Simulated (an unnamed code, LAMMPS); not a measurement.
# Glassy 61P2O5-28SrO-11Al2O3 (mol %) (97 atoms): cheaper and dearer calculations compared, part 2 of 3

One fixed geometry of glassy 61P2O5-28SrO-11Al2O3 (mol %) (97 atoms) is solved on a ladder of settings. A setting counts as converged where the r.m.s. difference of forces stays under 1 % of the r.m.s. force.

unnamed code; Kohn-Sham DFT, PBE, PAW (set soft_2), plane waves.

The cell: 22 P, 5 Sr, 4 Al and 66 O. The quench rate of 500 K/ps is orders of magnitude faster than experiment. The network of bonds at the start is that of the classical potential that made the cell. Only the Γ point is sampled in the main run, in a cell whose shortest periodic width is 11 Å.

So far. Step 4 (Own harder PAW set (930 eV)): Forces differ from the reference by 7.6 meV/Å r.m.s., 0.47 % of their size; the pressure by -0.023 GPa and the gap by -0.0076 eV. It took 2.7 min and 14 cycles; the reference's time can't be set against it, since the two runs asked for unlike analyses.

## Step 5: K-mesh 2×2×2

Large cells are often run on few k-points; this run checks whether the reference had enough.

This step: Kohn-Sham DFT, PBE, PAW (set soft_2), plane waves (unnamed code).

The input, input.yaml:

```yaml
crystal:
  lattice:
    - [11.09234, 0.0, 0.0]
    - [0.0, 11.09234, 0.0]
    - [0.0, 0.0, 11.09234]
  atoms:
    [... the 97 atom lines of step 3 ...]
kpoints:
  mp_grid: { grid: [2, 2, 2] }
hamiltonian:
  xc: pbe
scf:
  occupations: { method: fixed }
output:
  forces: true
  stress: true
  populations: true
  dos:
    method: { smearing: { sigma: 0.15 } }
    de: 0.1
    projected: { site_lists: { Al: [Al], O: [O], P: [P], Sr: [Sr] } }
  eigenvalues: true
```

On the command line:

```bash
$ dft run input.yaml --threads 4 --pin off --max-ram 8192MiB --backend cpu --events-out ev --progress --plain --runs-dir out
```

Numbers of over 12 decimals in the logs are rounded to 6 here.

The log of the run:

```text
[...]
Crystal: 97 atoms, lattice volume = 1364.802 Å³
Basis set: ecut = 420 eV, 26745 PW (Γ), exchange–correlation on 150×150×150 points (8 copies of the dense FFT grid, shifted against one another)
Bands: 381, of which v1, the nominal top of the filled ones, is band 284 counted from 1 (283 counted from 0)
Symmetry: 1 space group operations
[...]
k-points: 8
[...]
SCF iter   1: F=—  HF=-73988.618847 eV  |F-HF|=—  |Δ(HF+E_count)|=         —  Δρ=5.88e-3  dr2=9.08e-1  ethr=1.77e-3  ⟨swp⟩=7.2  Hψ=12393  notcnv=0  defer=757
[...]
SCF iter  10: F=—  HF=-73988.311986 eV  |F-HF|=—  |Δ(HF+E_count)|=   1.02e-7  Δρ=4.55e-6  dr2=2.79e-7  ethr=2.34e-10  ⟨swp⟩=3.0  Hψ=4556  notcnv=0  defer=759
SCF iter  11: F=-73988.311986 eV  HF=-73988.311986 eV  |F-HF|=1.73e-8  |Δ(HF+E_count)|=   7.59e-8  Δρ=1.23e-6  dr2=2.57e-8  ethr=1.76e-11  ⟨swp⟩=26.5  Hψ=27442  notcnv=0
SCF 1 converged in 11 iterations: F = -73988.311986 eV  dr2 = 2.57e-8
[...]
SCF converged after 11 iterations
Free energy (F): -73988.311986 eV
[...]
Internal energy: -73988.311986 eV  (E = F + TS)
E sigma→0 (E₀):  -73988.311986 eV
Fermi energy:    5.319181 eV
[...]
Σ components = -73988.311986   (vs F -73988.311986, Δ=0.00e0)
--- Forces (eV/Å), atoms counted from 1 ---
  atom   1  P     -1.02916093     0.70673255     2.24915234
  atom   2  P      0.16335385     0.19455057     2.95750223
  atom   3  P     -0.01522544     3.15545479     1.88946202
  atom   4  P     -2.13548690     2.34352316    -0.59130096
[...]
atom  97  O     -0.60017936     0.36179799    -0.00338171
  max |Σ_I F_I| component: 1.42e-4 eV/Å
--- Stress (GPa, compression-positive) ---
        3.143686      -0.397126       0.344600
       -0.397126       2.696097      -0.398005
        0.344606      -0.398007       1.680131
  P = ⅓ Tr σ = 2.5066 GPa (25.066 kbar)
--- Band table (eV; the first three rows and the last of 8) ---
[...]
--- Löwdin populations: 97 sites ---
  site symbol       q [e]
     0      P      2.8846
     1      P      2.7602
     2      P      2.7545
[...]
96      O      6.7956
  spilling = 0.017041 (of n_electrons = 568.000000)
```

Run time: 6.2 min. Hardware: 4 threads of AMD EPYC 7R43, shared host; peak memory 6 GiB; 24 min of CPU time.

The program notes that it cut back its work space to fit the memory limit.

Forces differ from the reference by 3.6 meV/Å r.m.s., 0.22 % of their size, well within a tolerance of 1 %; the energy by -0.40 meV/atom and the gap by +0.0052 eV. It took 6.2 min and 11 cycles; the reference's time can't be set against it, since the two runs asked for unlike analyses.

## Step 6: Cutoff 350 eV

A lower cutoff means fewer plane waves; the question is what that does to the forces. It goes from 420 to 350 eV.

input.yaml, the sections that differ from step 5:

```yaml
kpoints:
  mp_grid: { grid: [1, 1, 1] }
output:
  forces: true
  stress: true
  populations: true
  dos:
    method: { smearing: { sigma: 0.08 } }
    de: 0.1
    projected: { site_lists: { Al: [Al], O: [O], P: [P], Sr: [Sr] } }
  eigenvalues: true
basis:
  ecutwfc: "350 eV"
# crystal, hamiltonian, scf: as in step 5
```

The log of the run:

```text
Warning: basis.ecutwfc = 350 eV is below the records' recommended 420 eV, and the density's cutoff is lower with it unless basis.ecutrho_ratio is high enough to keep the records' density cutoff: compare with a run at a higher cutoff
[...]
Crystal: 97 atoms, lattice volume = 1364.802 Å³
Basis set: ecut = 350 eV, 20341 PW (Γ), exchange–correlation on 144×144×144 points (8 copies of the dense FFT grid, shifted against one another)
Bands: 381, of which v1, the nominal top of the filled ones, is band 284 counted from 1 (283 counted from 0)
Symmetry: 1 space group operations
[...]
k-points: 1
[...]
SCF iter   1: F=—  HF=-73982.912917 eV  |F-HF|=—  |Δ(HF+E_count)|=         —  Δρ=7.66e-3  dr2=9.53e-1  ethr=1.77e-3  ⟨swp⟩=7.0  Hψ=1534  notcnv=0  defer=94
[...]
SCF iter  10: F=—  HF=-73982.647989 eV  |F-HF|=—  |Δ(HF+E_count)|=   3.96e-9  Δρ=3.55e-6  dr2=1.83e-7  ethr=3.17e-10  ⟨swp⟩=3.0  Hψ=549  notcnv=0  defer=95
SCF iter  11: F=-73982.647989 eV  HF=-73982.647989 eV  |F-HF|=5.63e-9  |Δ(HF+E_count)|=   1.14e-7  Δρ=1.49e-6  dr2=3.09e-8  ethr=1.76e-11  ⟨swp⟩=25.0  Hψ=3368  notcnv=0
SCF 1 converged in 11 iterations: F = -73982.647989 eV  dr2 = 3.09e-8
[...]
SCF converged after 11 iterations
Free energy (F): -73982.647989 eV
[...]
Internal energy: -73982.647989 eV  (E = F + TS)
E sigma→0 (E₀):  -73982.647989 eV
Fermi energy:    5.323048 eV
[...]
Σ components = -73982.647989   (vs F -73982.647989, Δ=0.00e0)
--- Forces (eV/Å), atoms counted from 1 ---
  atom   1  P     -1.04637043     0.70054799     2.24086227
  atom   2  P      0.15906314     0.18100939     2.95853528
  atom   3  P     -0.01508103     3.14860453     1.87912218
  atom   4  P     -2.13186001     2.34199905    -0.58026484
[...]
atom  97  O     -0.59736824     0.35305539    -0.00644433
  max |Σ_I F_I| component: 1.52e-4 eV/Å
--- Stress (GPa, compression-positive) ---
        3.044122      -0.392182       0.347251
       -0.392181       2.595350      -0.396744
        0.347257      -0.396746       1.578887
  P = ⅓ Tr σ = 2.4061 GPa (24.061 kbar)
--- Band table (eV) ---
[...]
--- Löwdin populations: 97 sites ---
  site symbol       q [e]
     0      P      2.8802
     1      P      2.7559
     2      P      2.7498
[...]
96      O      6.8000
  spilling = 0.016779 (of n_electrons = 568.000000)
```

Elapsed: 28 s, on 4 threads; peak memory 1.5 GiB.

The program notes that the cutoff lies under the one recommended for these potentials.

Forces differ from the reference by 7.2 meV/Å r.m.s., 0.44 % of their size, within a tolerance of 1 %; the energy by +58 meV/atom, the pressure by -0.093 GPa and the gap by -0.008 eV.

## Step 7: Functional r2SCAN (500 eV)

The meta-GGA r2SCAN uses the kinetic energy density as well as the density and its gradient. Besides, the cutoff goes from 420 to 500 eV.

This step: Kohn-Sham DFT, r2SCAN, PAW (set soft_2), plane waves (unnamed code).

input.yaml, the sections that differ from step 6:

```yaml
hamiltonian:
  xc: r2scan
output:
  forces: true
  stress: true
  populations: true
  dos:
    method: { smearing: { sigma: 0.1 } }
    de: 0.1
    projected: { site_lists: { Al: [Al], O: [O], P: [P], Sr: [Sr] } }
  eigenvalues: true
# crystal, kpoints, scf: as in step 6
# basis: removed
```

The log of the run:

```text
[...]
Crystal: 97 atoms, lattice volume = 1364.802 Å³
Basis set: ecut = 500 eV, 34697 PW (Γ), exchange–correlation on 324×324×324 points (64 copies of the dense FFT grid, shifted against one another)
Bands: 381, of which v1, the nominal top of the filled ones, is band 284 counted from 1 (283 counted from 0)
Symmetry: 1 space group operations
[...]
k-points: 1
[...]
SCF iter   1: F=—  HF=-74216.735549 eV  |F-HF|=—  |Δ(HF+E_count)|=         —  Δρ=1.06e-2  dr2=2.22e0  dr2_τ=9.55e0  ethr=1.77e-3  ⟨swp⟩=8.0  Hψ=1581  notcnv=0  defer=95
[...]
SCF iter  10: F=—  HF=-74218.558494 eV  |F-HF|=—  |Δ(HF+E_count)|=   6.43e-7  Δρ=4.07e-6  dr2=2.32e-7  dr2_τ=2.62e-8  ethr=1.62e-10  ⟨swp⟩=3.0  Hψ=664  notcnv=0  defer=95
SCF iter  11: F=-74218.558494 eV  HF=-74218.558494 eV  |F-HF|=2.08e-8  |Δ(HF+E_count)|=   1.42e-7  Δρ=1.51e-6  dr2=3.32e-8  dr2_τ=3.86e-9  ethr=1.76e-11  ⟨swp⟩=26.0  Hψ=3444  notcnv=0
SCF 1 converged in 11 iterations: F = -74218.558494 eV  dr2 = 3.32e-8
[...]
SCF converged after 11 iterations
Free energy (F): -74218.558494 eV
[...]
Internal energy: -74218.558494 eV  (E = F + TS)
E sigma→0 (E₀):  -74218.558494 eV
Fermi energy:    4.962583 eV
[...]
Σ components = -74218.558494   (vs F -74218.558494, Δ=0.00e0)
--- Forces (eV/Å), atoms counted from 1 ---
  atom   1  P     -0.85824325     0.71554047     2.40371657
  atom   2  P      0.15905510     0.30543681     3.20177772
  atom   3  P     -0.03448408     3.39085697     1.94079202
  atom   4  P     -2.21768478     2.48558161    -0.60222170
[...]
atom  97  O     -0.44289193    -0.13179060    -0.00906599
  max |Σ_I F_I| component: 1.24e-4 eV/Å
--- Stress (GPa, compression-positive) ---
       -1.986195      -0.479700       0.423516
       -0.479703      -2.383957      -0.381469
        0.423515      -0.381466      -3.512220
  P = ⅓ Tr σ = -2.6275 GPa (-26.275 kbar)
--- Band table (eV) ---
[...]
--- Löwdin populations: 97 sites ---
  site symbol       q [e]
     0      P      2.8067
     1      P      2.6903
     2      P      2.6834
[...]
96      O      6.8264
  spilling = 0.016846 (of n_electrons = 568.000000)
```

Wall time 65 s (4 threads); peak memory 3.6 GiB; 4.1 min of CPU time.

Forces differ from the reference by 246 meV/Å r.m.s., 15 % of their size; the pressure by -5.1 GPa and the gap by +0.65 eV.

## Step 8: Another try, on a changed input

The input is spoilt on purpose; the run shows how that looks.

This step: Kohn-Sham DFT, PBE, PAW (set soft_2), plane waves (unnamed code).

input.yaml, the sections that differ from step 7:

```yaml
hamiltonian:
  xc: pbe
scf:
  occupations: { method: fermi_dirac, width: 0.3 }
  n_extra_bands: 0
  max_iter: 75
output:
  forces: true
# crystal, kpoints: as in step 7
```

The log of the run:

```text
Error: inconsistent input (scf.n_extra_bands, scf.occupations.method): n_bands = 284 leaves no empty band above the 284 bands per channel that the deck's 568 electrons occupy, and the occupations search for the Fermi level (a smearing at a finite width, or tetrahedra): [...]
```

Elapsed: 0.14 s, on 4 threads; peak memory 0.096 GiB.

The run ended with an error.

The program's message: “Error: inconsistent input (scf.n_extra_bands, scf.occupations.method): n_bands = 284 leaves no empty band above the 284 bands per channel that the deck's 568 electrons occupy, and the occupations sear …”

The fault in the input: too few bands (scf.n_extra_bands = 0, scf.occupations.method = "fermi_dirac" and scf.occupations.width = 0.3). The fix is to take out scf.n_extra_bands.

## Step 9: Changed: basis.ecutwfc = "450 eV"

Changed here: basis.ecutwfc = "450 eV".

input.yaml, the sections that differ from step 8:

```yaml
scf:
  occupations: { method: fixed }
output:
  forces: true
  stress: true
  populations: true
  dos:
    method: { smearing: { sigma: 0.15 } }
    de: 0.1
    projected: { site_lists: { Al: [Al], O: [O], P: [P], Sr: [Sr] } }
  eigenvalues: true
basis:
  ecutwfc: "450 eV"
# crystal, kpoints, hamiltonian: as in step 8
```

The log of the run:

```text
[...]
Crystal: 97 atoms, lattice volume = 1364.802 Å³
Basis set: ecut = 450 eV, 29423 PW (Γ), exchange–correlation on 160×160×160 points (8 copies of the dense FFT grid, shifted against one another)
Bands: 381, of which v1, the nominal top of the filled ones, is band 284 counted from 1 (283 counted from 0)
Symmetry: 1 space group operations
[...]
k-points: 1
[...]
SCF iter   1: F=—  HF=-73988.848547 eV  |F-HF|=—  |Δ(HF+E_count)|=         —  Δρ=5.90e-3  dr2=9.09e-1  ethr=1.77e-3  ⟨swp⟩=8.0  Hψ=1573  notcnv=0  defer=95
[...]
SCF iter  10: F=—  HF=-73988.538732 eV  |F-HF|=—  |Δ(HF+E_count)|=   1.92e-9  Δρ=4.69e-6  dr2=2.91e-7  ethr=2.51e-10  ⟨swp⟩=3.0  Hψ=555  notcnv=0  defer=95
SCF iter  11: F=-73988.538733 eV  HF=-73988.538733 eV  |F-HF|=1.85e-8  |Δ(HF+E_count)|=   6.75e-8  Δρ=1.22e-6  dr2=2.57e-8  ethr=1.76e-11  ⟨swp⟩=26.0  Hψ=3423  notcnv=0
SCF 1 converged in 11 iterations: F = -73988.538733 eV  dr2 = 2.57e-8
[...]
SCF converged after 11 iterations
Free energy (F): -73988.538733 eV
[...]
Internal energy: -73988.538733 eV  (E = F + TS)
E sigma→0 (E₀):  -73988.538733 eV
Fermi energy:    5.324697 eV
[...]
Σ components = -73988.538733   (vs F -73988.538733, Δ=0.00e0)
--- Forces (eV/Å), atoms counted from 1 ---
  atom   1  P     -1.03320679     0.70667874     2.25097317
  atom   2  P      0.16105428     0.19587753     2.96061128
  atom   3  P     -0.01378651     3.15560172     1.88888151
  atom   4  P     -2.14123248     2.34366988    -0.59183445
[...]
atom  97  O     -0.60001584     0.36140212    -0.00181549
  max |Σ_I F_I| component: 1.48e-4 eV/Å
--- Stress (GPa, compression-positive) ---
        3.144286      -0.398916       0.348694
       -0.398916       2.701389      -0.396682
        0.348700      -0.396684       1.680928
  P = ⅓ Tr σ = 2.5089 GPa (25.089 kbar)
--- Band table (eV) ---
[...]
--- Löwdin populations: 97 sites ---
  site symbol       q [e]
     0      P      2.8852
     1      P      2.7612
     2      P      2.7551
[...]
96      O      6.7952
  spilling = 0.017082 (of n_electrons = 568.000000)
```

It took 50 s on 4 threads; peak memory 1.9 GiB.

Forces differ from the reference by 0.89 meV/Å r.m.s., 0.054 % of their size, well within a tolerance of 1 %; the energy by -2.7 meV/atom.

## Step 10: Cost against change

Differences are against the plane-wave reference (Kohn-Sham DFT, PBE, PAW (set soft_2), plane waves), whose r.m.s. force component is 1.63 eV/Å. Energies are set beside the reference only for runs with its functional, potentials and electron count. The program adds a Pulay correction for the finite basis to its stress, so pressure follows the cutoff otherwise than in a code without one. Times are for 4 threads of AMD EPYC 7R43, shared host. The reference's time includes ELF and grids, which some other runs skip.

```csv
run,"Δ force, r.m.s. (meV/Å)",share of r.m.s. force (%),Δ energy (meV/atom),Δ pressure (GPa),Δ gap (eV),cycles,time,host memory (GiB)
reference,-,-,-,-,-,11,59 s,1.8
own harder PAW set (930 eV),7.6,0.467,-,-0.0227,-0.0076,14,2.7 min,5.6
k-mesh 2×2×2,3.65,0.224,-0.404,0.0074,0.0052,11,6.2 min,6.0
cutoff 350 eV,7.21,0.443,58.0,-0.0932,-0.008,11,28 s,1.5
functional r2SCAN (500 eV),246,15.1,-,-5.13,0.652,11,65 s,3.6
basis.ecutwfc = "450 eV",0.887,0.0545,-2.74,0.0096,7.0e-4,11,50 s,1.9
```

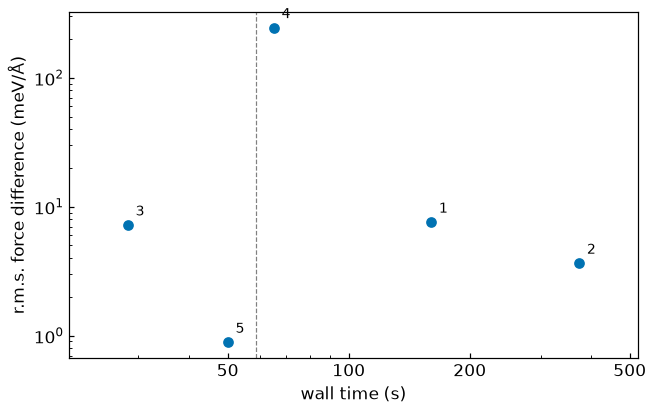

Force difference from the reference against wall time; the dashed line marks the reference's time. Points: 1 own harder PAW set (930 eV); 2 k-mesh 2×2×2; 3 cutoff 350 eV; 4 functional r2SCAN (500 eV); 5 basis.ecutwfc = "450 eV".

[end of part 2 of 3]

[Logs are printed without paths, hosts, clocks, repeated set-up lines and the standing remarks that a program may print on its own settings, such as how far it seeks lower states.]

[Hosts, paths, dates, database ids (printed as entryN), source tags and the programs' standing remarks are cut or masked in the printed files.]
